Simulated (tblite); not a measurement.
# Geometry relaxation, with input and output: C5H6F4O (charge +1) (part 2 of 2)

Continued. System: C5H6F4O, charge +1, multiplicity 2, SMILES CO[CH+][C](CF)C(F)(F)F. Method: GFN2-xTB geometry optimisation, gas phase (tblite 0.8.0). It belongs to a series of runs on one base structure; here: electron removed.

Geometry of the input (Å):
```
C  2.6139  -0.0652  0.1479
O  1.3806  0.2651  0.7490
C  0.5187  0.5687  -0.2314
C  -0.8559  0.0632  -0.3490
C  -1.0534  -1.3244  0.2205
F  -0.2582  -2.2714  -0.4329
C  -1.9488  1.0331  -0.0982
F  -1.7785  2.0379  -1.0572
F  -3.1387  0.3434  -0.3260
F  -2.0402  1.5215  1.1802
H  2.4617  -1.0680  -0.3189
H  2.7762  0.6593  -0.6985
H  3.4582  -0.0398  0.8622
H  0.8575  1.2636  -1.0192
H  -0.8953  -1.3501  1.3231
H  -2.1054  -1.6281  0.0371
```

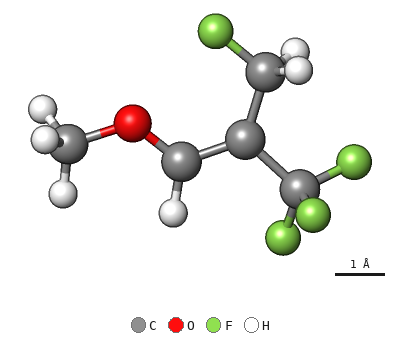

*The geometry at step 77 of the log (ball-and-stick view, seen at a tilt).*

Trajectory as extended XYZ, continued
```
16
Properties=species:S:1:pos:R:3:forces:R:3 step=44 energy=-985.67215
C     2.8021    0.0003   -0.1427   -0.0850   0.0060  -0.0490
O     1.4789   -0.4249    0.0314   -0.0410   0.0760  -0.0210
C     0.4824    0.3607   -0.1821    0.0340   0.0480   0.0510
C    -0.8365   -0.0275    0.0044    0.0330  -0.1180  -0.0510
C    -1.2954   -1.3763    0.3608   -0.0310  -0.1000   0.1020
F    -0.3314   -2.3164    0.3078   -0.0150   0.1170   0.0240
C    -1.9071    1.0551   -0.1110    0.0440  -0.0560  -0.0210
F    -1.5502    1.9775   -0.9981   -0.0490   0.0380   0.0220
F    -3.0769    0.5471   -0.4752    0.0190   0.0220   0.0350
F    -2.0603    1.6546    1.0722   -0.0370   0.0050  -0.0450
H     3.3455   -0.8177   -0.6304    0.0020  -0.0040   0.0790
H     2.8765    0.9211   -0.7241    0.0120   0.0660  -0.0030
H     3.2595    0.1555    0.8474   -0.0140  -0.1040  -0.0660
H     0.6541    1.3902   -0.5056    0.1150   0.0070  -0.0210
H    -1.7031   -1.3715    1.3960   -0.0250  -0.0370   0.0190
H    -2.1458   -1.7188   -0.2623    0.0390   0.0340  -0.0540
16
Properties=species:S:1:pos:R:3:forces:R:3 step=48 energy=-985.67985
C     2.7937    0.0079   -0.1518    0.0270  -0.0060   0.0040
O     1.4782   -0.4206    0.0374    0.0110  -0.0070  -0.0090
C     0.4820    0.3610   -0.1790   -0.0080  -0.0060  -0.0170
C    -0.8337   -0.0344    0.0159   -0.0160   0.0520  -0.0080
C    -1.3015   -1.3813    0.3765    0.0180   0.0600  -0.0300
F    -0.3268   -2.3065    0.3535    0.0460  -0.0350   0.0330
C    -1.8954    1.0532   -0.1074   -0.0500   0.0030  -0.0050
F    -1.5370    1.9773   -0.9930   -0.0120   0.0080   0.0280
F    -3.0664    0.5534   -0.4743   -0.0540  -0.0350  -0.0080
F    -2.0563    1.6546    1.0738    0.0020   0.0150  -0.0120
H     3.3394   -0.8047   -0.6450   -0.0130  -0.0050  -0.0180
H     2.8619    0.9415   -0.7156    0.0240   0.0010   0.0040
H     3.2634    0.1346    0.8347    0.0140  -0.0280   0.0020
H     0.6636    1.3809   -0.5312    0.0150  -0.0150   0.0350
H    -1.7551   -1.3925    1.3901   -0.0190   0.0210   0.0190
H    -2.1175   -1.7154   -0.2961    0.0140  -0.0230  -0.0180
16
Properties=species:S:1:pos:R:3:forces:R:3 step=51 energy=-985.68169
C     2.7965    0.0049   -0.1538   -0.0290  -0.0130   0.0130
O     1.4785   -0.4206    0.0340   -0.0270  -0.0010  -0.0170
C     0.4807    0.3603   -0.1828   -0.0020   0.0160   0.0070
C    -0.8371   -0.0289    0.0191    0.0140   0.0010   0.0050
C    -1.2991   -1.3778    0.3798    0.0250  -0.0040  -0.0040
F    -0.3162   -2.2970    0.3659    0.0120   0.0020   0.0370
C    -1.9042    1.0556   -0.1055    0.0250   0.0030   0.0020
F    -1.5395    1.9804   -0.9874   -0.0500   0.0070  -0.0390
F    -3.0742    0.5518   -0.4740    0.0200   0.0040   0.0060
F    -2.0651    1.6633    1.0718   -0.0260  -0.0290   0.0170
H     3.3419   -0.8066   -0.6488   -0.0250  -0.0110  -0.0370
H     2.8682    0.9419   -0.7108    0.0220   0.0060  -0.0060
H     3.2650    0.1216    0.8336    0.0200  -0.0140   0.0270
H     0.6636    1.3786   -0.5371    0.0150   0.0050   0.0260
H    -1.7648   -1.3978    1.3897    0.0030   0.0400  -0.0380
H    -2.1019   -1.7206   -0.3049    0.0030  -0.0120  -0.0010
16
Properties=species:S:1:pos:R:3:forces:R:3 step=55 energy=-985.68587
C     2.7939   -0.0031   -0.1568    0.0620  -0.0160  -0.0260
O     1.4722   -0.4217    0.0165    0.0500  -0.0280   0.0500
C     0.4798    0.3682   -0.1872    0.0270   0.0340   0.0370
C    -0.8368   -0.0167    0.0241    0.0080  -0.0280  -0.0440
C    -1.2857   -1.3707    0.3834   -0.0380  -0.0290   0.0020
F    -0.2927   -2.2807    0.4121   -0.0370   0.0770   0.0070
C    -1.9145    1.0586   -0.1030   -0.0170   0.0030  -0.0050
F    -1.5645    1.9862   -0.9882   -0.0100  -0.0300  -0.0040
F    -3.0800    0.5406   -0.4704    0.0370  -0.0220  -0.0110
F    -2.0904    1.6660    1.0720    0.0240  -0.0300   0.0190
H     3.3281   -0.8117   -0.6701   -0.0090   0.0010  -0.0190
H     2.8866    0.9438   -0.6991   -0.0340  -0.0520   0.0590
H     3.2674    0.0843    0.8346   -0.0480  -0.0160  -0.0520
H     0.6809    1.3839   -0.5298   -0.0560   0.1120  -0.0080
H    -1.7880   -1.3889    1.3747    0.0080   0.0380  -0.0160
H    -2.0639   -1.7293   -0.3241    0.0340  -0.0140   0.0120
16
Properties=species:S:1:pos:R:3:forces:R:3 step=58 energy=-985.69098
C     2.7993   -0.0095   -0.1619   -0.0360  -0.0430  -0.0170
O     1.4760   -0.4200    0.0201   -0.0370   0.0300   0.0160
C     0.4855    0.3754   -0.1808   -0.0030   0.0310   0.0180
C    -0.8344   -0.0150    0.0134    0.0120   0.0650   0.0070
C    -1.2839   -1.3685    0.3834    0.0010   0.1050  -0.0100
F    -0.2799   -2.2591    0.4835   -0.0460   0.0280  -0.0070
C    -1.9202    1.0584   -0.1051    0.0120  -0.0610  -0.0210
F    -1.5909    1.9915   -0.9908    0.0720  -0.0080   0.0520
F    -3.0825    0.5347   -0.4705   -0.0250  -0.0870  -0.0020
F    -2.0968    1.6517    1.0785    0.0630  -0.0210  -0.0460
H     3.3114   -0.8064   -0.7112    0.0430  -0.0390  -0.0220
H     2.8893    0.9486   -0.6782   -0.0090   0.0350   0.0170
H     3.2856    0.0435    0.8230   -0.0040  -0.0220  -0.0070
H     0.6908    1.3972   -0.5138   -0.0870   0.0060   0.0180
H    -1.8331   -1.3600    1.3488    0.0120   0.0050   0.0000
H    -2.0239   -1.7536   -0.3498    0.0330  -0.0240   0.0040
16
Properties=species:S:1:pos:R:3:forces:R:3 step=62 energy=-985.69615
C     2.7966   -0.0265   -0.1707   -0.0020   0.0260  -0.0010
O     1.4687   -0.4125    0.0175   -0.0010   0.0290  -0.0280
C     0.4886    0.3971   -0.1748   -0.0240  -0.0070  -0.0080
C    -0.8290    0.0011    0.0091   -0.0230  -0.0260   0.0170
C    -1.2736   -1.3493    0.3856    0.0100  -0.0070   0.0060
F    -0.2660   -2.2234    0.5499    0.0620  -0.0430   0.0090
C    -1.9284    1.0504   -0.1102   -0.0050   0.0180   0.0030
F    -1.6136    1.9947   -0.9873    0.0140  -0.0050  -0.0220
F    -3.0838    0.5027   -0.4681    0.0260   0.0010  -0.0210
F    -2.1050    1.6365    1.0768   -0.0070   0.0120   0.0160
H     3.2907   -0.8150   -0.7517    0.0000   0.0120   0.0070
H     2.8989    0.9506   -0.6493    0.0040  -0.0050  -0.0100
H     3.2898   -0.0141    0.8113    0.0370  -0.0420   0.0120
H     0.6898    1.4217   -0.4992   -0.0290   0.0020   0.0160
H    -1.8663   -1.3348    1.3227   -0.0260   0.0240   0.0280
H    -1.9651   -1.7702   -0.3730   -0.0360   0.0110  -0.0260
16
Properties=species:S:1:pos:R:3:forces:R:3 step=66 energy=-985.69740
C     2.7986   -0.0241   -0.1755   -0.0030  -0.0010   0.0060
O     1.4703   -0.4140    0.0048    0.0060  -0.0040   0.0030
C     0.4868    0.3948   -0.1741    0.0110   0.0030   0.0090
C    -0.8297   -0.0031    0.0132    0.0140   0.0090  -0.0040
C    -1.2768   -1.3527    0.3894   -0.0030   0.0180   0.0010
F    -0.2688   -2.2246    0.5693   -0.0040  -0.0120   0.0010
C    -1.9258    1.0501   -0.1093    0.0070  -0.0100   0.0010
F    -1.6062    1.9916   -0.9882    0.0060  -0.0080   0.0060
F    -3.0787    0.5015   -0.4726   -0.0070   0.0150  -0.0120
F    -2.1057    1.6374    1.0770   -0.0090   0.0060  -0.0190
H     3.2985   -0.8067   -0.7599   -0.0220   0.0120  -0.0070
H     2.8983    0.9559   -0.6473    0.0190   0.0180  -0.0020
H     3.2929   -0.0226    0.8074   -0.0010  -0.0180  -0.0080
H     0.6835    1.4244   -0.4851   -0.0180  -0.0010   0.0050
H    -1.8837   -1.3274    1.3183    0.0050  -0.0180   0.0080
H    -1.9611   -1.7716   -0.3788    0.0000  -0.0080   0.0120
16
Properties=species:S:1:pos:R:3:forces:R:3 step=69 energy=-985.69785
C     2.7986   -0.0249   -0.1769    0.0010   0.0020  -0.0110
O     1.4700   -0.4110    0.0048   -0.0040   0.0100   0.0100
C     0.4866    0.3980   -0.1720   -0.0050   0.0060   0.0020
C    -0.8290   -0.0013    0.0149   -0.0050  -0.0010   0.0080
C    -1.2747   -1.3503    0.3927    0.0030  -0.0040   0.0010
F    -0.2648   -2.2165    0.5907   -0.0070  -0.0110   0.0020
C    -1.9267    1.0491   -0.1097   -0.0050   0.0030  -0.0080
F    -1.6075    1.9915   -0.9877    0.0120   0.0000  -0.0090
F    -3.0781    0.4989   -0.4759   -0.0040   0.0090  -0.0080
F    -2.1103    1.6370    1.0753   -0.0110   0.0030  -0.0040
H     3.2893   -0.8032   -0.7734    0.0000  -0.0100  -0.0310
H     2.9038    0.9593   -0.6394    0.0090   0.0110   0.0190
H     3.2988   -0.0443    0.8022   -0.0020   0.0040   0.0040
H     0.6762    1.4284   -0.4834    0.0220   0.0050   0.0050
H    -1.8964   -1.3254    1.3114    0.0070  -0.0150   0.0110
H    -1.9435   -1.7764   -0.3850   -0.0120  -0.0110   0.0090
16
Properties=species:S:1:pos:R:3:forces:R:3 step=73 energy=-985.69871
C     2.8006   -0.0208   -0.1813    0.0040  -0.0140   0.0030
O     1.4722   -0.4060    0.0061   -0.0070  -0.0060  -0.0030
C     0.4858    0.3995   -0.1667   -0.0120   0.0030   0.0080
C    -0.8294   -0.0042    0.0190   -0.0150  -0.0040   0.0130
C    -1.2767   -1.3533    0.3970   -0.0080  -0.0190   0.0130
F    -0.2709   -2.2226    0.6036    0.0200   0.0170  -0.0170
C    -1.9254    1.0484   -0.1129   -0.0050   0.0070  -0.0090
F    -1.5954    1.9877   -0.9909    0.0070   0.0070  -0.0030
F    -3.0774    0.5055   -0.4868    0.0080  -0.0200  -0.0080
F    -2.1160    1.6396    1.0693    0.0030   0.0000  -0.0050
H     3.2815   -0.7946   -0.7930    0.0030   0.0170  -0.0130
H     2.9117    0.9702   -0.6295   -0.0220  -0.0160   0.0240
H     3.3043   -0.0584    0.7957    0.0140   0.0020  -0.0100
H     0.6729    1.4316   -0.4735    0.0150   0.0050  -0.0010
H    -1.9022   -1.3306    1.3133    0.0010   0.0140   0.0090
H    -1.9433   -1.7831   -0.3809   -0.0060   0.0070   0.0000
16
Properties=species:S:1:pos:R:3:forces:R:3 step=77 energy=-985.69940
C     2.8001   -0.0250   -0.1830   -0.0190   0.0120   0.0030
O     1.4695   -0.4017    0.0076    0.0010  -0.0280   0.0080
C     0.4836    0.4058   -0.1612    0.0200  -0.0180   0.0040
C    -0.8311   -0.0024    0.0232    0.0200   0.0130  -0.0140
C    -1.2750   -1.3533    0.4026    0.0130   0.0390  -0.0180
F    -0.2646   -2.2145    0.6177    0.0110  -0.0010  -0.0020
C    -1.9277    1.0479   -0.1179    0.0070  -0.0090   0.0110
F    -1.5929    1.9876   -0.9942   -0.0170  -0.0140   0.0010
F    -3.0756    0.4996   -0.4965    0.0070   0.0090  -0.0160
F    -2.1243    1.6393    1.0632   -0.0160   0.0110  -0.0020
H     3.2698   -0.7877   -0.8168    0.0020   0.0040  -0.0020
H     2.9149    0.9731   -0.6106   -0.0200   0.0280  -0.0080
H     3.3135   -0.0826    0.7873    0.0040  -0.0240   0.0040
H     0.6729    1.4392   -0.4658   -0.0060  -0.0240   0.0090
H    -1.9083   -1.3277    1.3128    0.0050  -0.0020   0.0220
H    -1.9325   -1.7885   -0.3798   -0.0100   0.0050   0.0000
16
Properties=species:S:1:pos:R:3:forces:R:3 step=80 energy=-985.70072
C     2.7951   -0.0271   -0.1837    0.0330   0.0270  -0.0230
O     1.4661   -0.4009    0.0161    0.0300  -0.0050   0.0240
C     0.4823    0.4095   -0.1468    0.0070  -0.0180  -0.0230
C    -0.8329    0.0010    0.0305    0.0050   0.0000   0.0120
C    -1.2718   -1.3506    0.4123    0.0210   0.0020   0.0070
F    -0.2532   -2.2059    0.6202   -0.0240   0.0010   0.0080
C    -1.9294    1.0475   -0.1276   -0.0110   0.0080  -0.0090
F    -1.5838    1.9833   -1.0043   -0.0050   0.0030  -0.0030
F    -3.0690    0.4951   -0.5251   -0.0030   0.0000   0.0070
F    -2.1465    1.6458    1.0459   -0.0190  -0.0050  -0.0020
H     3.2438   -0.7665   -0.8588    0.0220  -0.0180  -0.0110
H     2.9166    0.9852   -0.5752   -0.0550   0.0250  -0.0060
H     3.3321   -0.1289    0.7694   -0.0200  -0.0390   0.0260
H     0.6724    1.4431   -0.4479    0.0030  -0.0070   0.0070
H    -1.8987   -1.3301    1.3290    0.0270   0.0060  -0.0200
H    -1.9308   -1.7917   -0.3655   -0.0110   0.0170   0.0050
16
Properties=species:S:1:pos:R:3:forces:R:3 step=84 energy=-985.70210
C     2.7950   -0.0237   -0.1874    0.0100  -0.0190   0.0100
O     1.4693   -0.4071    0.0183    0.0010  -0.0010  -0.0090
C     0.4852    0.4046   -0.1378   -0.0010   0.0060   0.0120
C    -0.8311    0.0002    0.0363   -0.0010   0.0000   0.0010
C    -1.2720   -1.3497    0.4182   -0.0130  -0.0080   0.0030
F    -0.2562   -2.2116    0.6077   -0.0130  -0.0120   0.0050
C    -1.9271    1.0462   -0.1365    0.0010  -0.0010  -0.0030
F    -1.5704    1.9773   -1.0137   -0.0060   0.0140   0.0010
F    -3.0605    0.4908   -0.5473   -0.0080  -0.0050   0.0050
F    -2.1622    1.6496    1.0305   -0.0050  -0.0070  -0.0030
H     3.2395   -0.7467   -0.8848    0.0100   0.0290  -0.0010
H     2.8991    1.0003   -0.5545    0.0050  -0.0120   0.0080
H     3.3379   -0.1539    0.7597   -0.0050   0.0000  -0.0080
H     0.6779    1.4426   -0.4210    0.0030  -0.0050  -0.0250
H    -1.8804   -1.3262    1.3470    0.0090   0.0040  -0.0050
H    -1.9516   -1.7838   -0.3461    0.0110   0.0160   0.0080
16
Properties=species:S:1:pos:R:3:forces:R:3 step=88 energy=-985.70244
C     2.7950   -0.0258   -0.1869   -0.0060   0.0140  -0.0040
O     1.4691   -0.4084    0.0190   -0.0040   0.0050  -0.0010
C     0.4857    0.4047   -0.1368    0.0040  -0.0040  -0.0180
C    -0.8307    0.0020    0.0399    0.0020   0.0020  -0.0070
C    -1.2709   -1.3488    0.4213    0.0110   0.0100   0.0040
F    -0.2553   -2.2104    0.6155   -0.0170   0.0020  -0.0010
C    -1.9279    1.0469   -0.1367   -0.0070  -0.0010   0.0060
F    -1.5713    1.9794   -1.0128   -0.0080  -0.0120   0.0050
F    -3.0602    0.4888   -0.5481    0.0080  -0.0020  -0.0100
F    -2.1682    1.6503    1.0289    0.0050  -0.0030   0.0120
H     3.2392   -0.7394   -0.8935    0.0070   0.0030   0.0030
H     2.8975    1.0008   -0.5469    0.0120  -0.0020   0.0130
H     3.3387   -0.1634    0.7582    0.0040  -0.0050  -0.0030
H     0.6790    1.4401   -0.4297    0.0040  -0.0050  -0.0040
H    -1.8837   -1.3273    1.3462   -0.0040   0.0050   0.0050
H    -1.9437   -1.7806   -0.3491   -0.0110  -0.0050   0.0000
16
Properties=species:S:1:pos:R:3:forces:R:3 step=91 energy=-985.70267
C     2.7955   -0.0254   -0.1890    0.0080   0.0010   0.0040
O     1.4700   -0.4089    0.0171    0.0080  -0.0080  -0.0020
C     0.4870    0.4054   -0.1336   -0.0060  -0.0060  -0.0240
C    -0.8295    0.0021    0.0409   -0.0040  -0.0040   0.0020
C    -1.2715   -1.3472    0.4251   -0.0130  -0.0040   0.0040
F    -0.2602   -2.2115    0.6269    0.0050   0.0120  -0.0060
C    -1.9285    1.0453   -0.1395    0.0060  -0.0040   0.0010
F    -1.5701    1.9775   -1.0148    0.0010   0.0050   0.0040
F    -3.0574    0.4856   -0.5575    0.0010  -0.0100   0.0020
F    -2.1748    1.6482    1.0251    0.0030  -0.0080   0.0030
H     3.2380   -0.7255   -0.9102   -0.0080  -0.0050  -0.0020
H     2.8985    1.0064   -0.5319    0.0110   0.0170   0.0110
H     3.3444   -0.1822    0.7499   -0.0020   0.0010   0.0040
H     0.6808    1.4417   -0.4221    0.0020   0.0020  -0.0080
H    -1.8870   -1.3210    1.3485   -0.0070   0.0060  -0.0040
H    -1.9426   -1.7814   -0.3462   -0.0070   0.0050   0.0100
16
Properties=species:S:1:pos:R:3:forces:R:3 step=95 energy=-985.70312
C     2.7978   -0.0235   -0.1880    0.0010  -0.0050   0.0030
O     1.4727   -0.4092    0.0196    0.0030   0.0070  -0.0240
C     0.4884    0.4023   -0.1407    0.0080   0.0030   0.0250
C    -0.8282    0.0019    0.0403    0.0100   0.0000  -0.0140
C    -1.2744   -1.3442    0.4304    0.0040   0.0050  -0.0090
F    -0.2659   -2.2086    0.6409    0.0190  -0.0060   0.0060
C    -1.9285    1.0426   -0.1407    0.0040   0.0010  -0.0070
F    -1.5722    1.9789   -1.0121    0.0060   0.0090   0.0030
F    -3.0540    0.4791   -0.5641   -0.0020   0.0030   0.0110
F    -2.1793    1.6403    1.0257   -0.0060  -0.0090  -0.0050
H     3.2332   -0.7075   -0.9289   -0.0030  -0.0060  -0.0050
H     2.9025    1.0156   -0.5079   -0.0010   0.0110   0.0040
H     3.3532   -0.2039    0.7421   -0.0030  -0.0050   0.0160
H     0.6846    1.4376   -0.4322   -0.0150  -0.0060  -0.0150
H    -1.8973   -1.3120    1.3479   -0.0050   0.0010   0.0130
H    -1.9403   -1.7804   -0.3437   -0.0200  -0.0040  -0.0010
16
Properties=species:S:1:pos:R:3:forces:R:3 step=99 energy=-985.70348
C     2.8008   -0.0220   -0.1866   -0.0100   0.0070   0.0000
O     1.4753   -0.4108    0.0144   -0.0080   0.0030   0.0100
C     0.4900    0.3999   -0.1420   -0.0080   0.0050  -0.0170
C    -0.8273    0.0008    0.0381   -0.0020  -0.0060  -0.0030
C    -1.2763   -1.3426    0.4329    0.0030  -0.0080   0.0010
F    -0.2686   -2.2105    0.6345    0.0070  -0.0070   0.0030
C    -1.9278    1.0415   -0.1441   -0.0010  -0.0020   0.0010
F    -1.5699    1.9805   -1.0117    0.0000   0.0020   0.0050
F    -3.0518    0.4767   -0.5704    0.0020   0.0050  -0.0100
F    -2.1855    1.6353    1.0227    0.0090   0.0000   0.0050
H     3.2346   -0.6961   -0.9371    0.0120  -0.0030  -0.0050
H     2.9055    1.0219   -0.4913   -0.0020  -0.0010  -0.0010
H     3.3554   -0.2148    0.7418   -0.0100  -0.0100   0.0070
H     0.6831    1.4340   -0.4386    0.0000   0.0110  -0.0010
H    -1.8901   -1.3079    1.3570    0.0050   0.0080   0.0120
H    -1.9552   -1.7770   -0.3312    0.0010  -0.0030  -0.0060
16
Properties=species:S:1:pos:R:3:forces:R:3 step=102 energy=-985.70368
C     2.8017   -0.0229   -0.1857    0.0030  -0.0150   0.0060
O     1.4746   -0.4090    0.0085    0.0010  -0.0130   0.0060
C     0.4898    0.4023   -0.1478   -0.0070  -0.0020  -0.0090
C    -0.8268    0.0013    0.0336   -0.0060   0.0010  -0.0010
C    -1.2754   -1.3411    0.4335   -0.0070   0.0020  -0.0020
F    -0.2685   -2.2101    0.6320    0.0140  -0.0130   0.0010
C    -1.9296    1.0401   -0.1452    0.0080  -0.0030   0.0000
F    -1.5751    1.9824   -1.0103    0.0020   0.0050   0.0050
F    -3.0521    0.4732   -0.5728   -0.0050   0.0110  -0.0030
F    -2.1871    1.6296    1.0242    0.0030  -0.0050  -0.0060
H     3.2397   -0.6950   -0.9368   -0.0090   0.0110   0.0010
H     2.9108    1.0220   -0.4838    0.0000   0.0110  -0.0080
H     3.3517   -0.2233    0.7443   -0.0140  -0.0020   0.0040
H     0.6829    1.4371   -0.4423   -0.0030   0.0050  -0.0030
H    -1.8829   -1.3015    1.3619    0.0060   0.0050   0.0070
H    -1.9611   -1.7762   -0.3247    0.0140   0.0020   0.0020
16
Properties=species:S:1:pos:R:3:forces:R:3 step=106 energy=-985.70391
C     2.8007   -0.0235   -0.1810   -0.0020   0.0040  -0.0010
O     1.4728   -0.4072    0.0116   -0.0020   0.0000  -0.0090
C     0.4882    0.4027   -0.1543    0.0010  -0.0020  -0.0010
C    -0.8277    0.0015    0.0306    0.0000  -0.0010  -0.0010
C    -1.2726   -1.3411    0.4344    0.0040  -0.0010   0.0050
F    -0.2641   -2.2126    0.6179   -0.0040   0.0060   0.0000
C    -1.9305    1.0403   -0.1466   -0.0030   0.0020  -0.0020
F    -1.5758    1.9858   -1.0081    0.0070   0.0000   0.0000
F    -3.0530    0.4754   -0.5765   -0.0030   0.0060  -0.0040
F    -2.1886    1.6269    1.0240    0.0010  -0.0060   0.0040
H     3.2374   -0.6932   -0.9347   -0.0030  -0.0010   0.0030
H     2.9131    1.0220   -0.4781   -0.0060  -0.0040   0.0060
H     3.3470   -0.2289    0.7497   -0.0010   0.0030  -0.0030
H     0.6802    1.4357   -0.4563    0.0030  -0.0040   0.0010
H    -1.8663   -1.3018    1.3720    0.0040   0.0020  -0.0020
H    -1.9684   -1.7729   -0.3158    0.0060  -0.0060   0.0020
```

Key numbers

```json
{"quantity": "outcome", "value": "converged"}
{"quantity": "total energy", "value": "−985.7039 eV"}
{"quantity": "hardware", "value": "1 CPU thread, shared host"}
{"quantity": "wall time", "value": "0.72 s"}
{"quantity": "peak memory", "value": "0.18 GiB"}
```

Hardware: one thread of Arm Neoverse V1. The machine was shared with other jobs.
